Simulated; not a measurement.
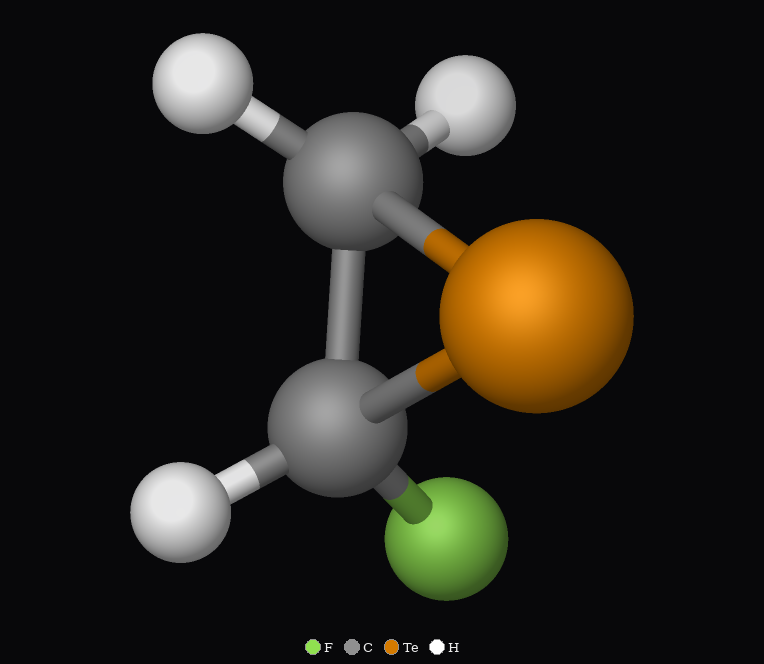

The computed structure is the end point of a PBE-D4/def2-SVP optimisation. No frequency run is at hand to confirm it as a minimum. Properties computed with RKS PBE-D4/def2-SVP, core potentials on Te.

Predict the main results.

The species is C₂H₃FTe (`F[C@@H]1C[Te]1`).
- dipole moment: 1.67 D
- dispersion correction: −14.1 kJ/mol

Run time: the run behind this (7 atoms in its input) took 11 s (wall time) on 2 threads of Arm Neoverse V1. The host was shared, so the time is rough. The program was a development build.
